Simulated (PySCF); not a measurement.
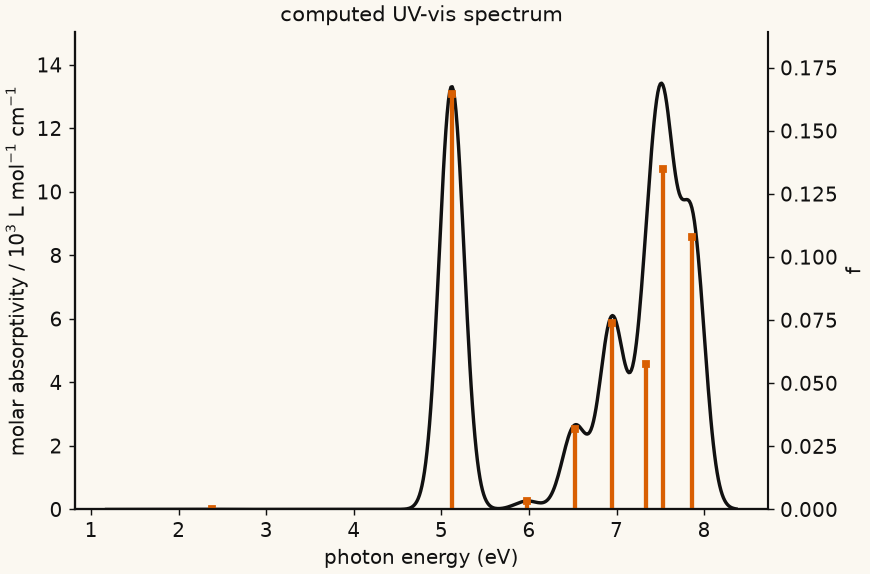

Computed absorption of C₃HF₅Se, SMILES FC(=[Se])[C@@H](F)C(F)(F)F. Vertical TDDFT excitations, CAM-B3LYP/def2-SVPD, PySCF 2.14.0, at a GFN2-xTB geometry (no frequency check), gas phase. The lowest 8 singlet states are shown; each is broadened by a Gaussian of 1/e half-width 0.20 eV. Sticks give oscillator strengths (right axis).

Where is the lowest singlet, and is it bright?

S1 lies at 2.38 eV (522 nm) with f = 0.000, mainly HOMO → LUMO (100 %); it is dark or nearly so.

Which of the computed transitions is the brightest, and what character does the calculation give it?

S2 at 5.12 eV (242 nm), f = 0.165, mainly HOMO−1 → LUMO (91 %).

Does any vertical transition fall in the visible?

1 singlet level lies below 3.1 eV (beyond 400 nm), with f below 0.001, so absorption there is weak.

Note: the tight-binding geometry is rougher than a DFT one and adds to the error; spin-orbit coupling is left out, and with Se it can shift these levels and split any degenerate set; one conformer of a flexible molecule; core orbitals are frozen in the response.

Cost: the TDDFT CAM-B3LYP/def2-SVPD run behind this (10 atoms in its input) took 2.4 min of wall time on one thread of Intel Xeon at 2.5 GHz, with a peak memory of 0.99 GiB. The host was shared with other jobs, which can slow a run.
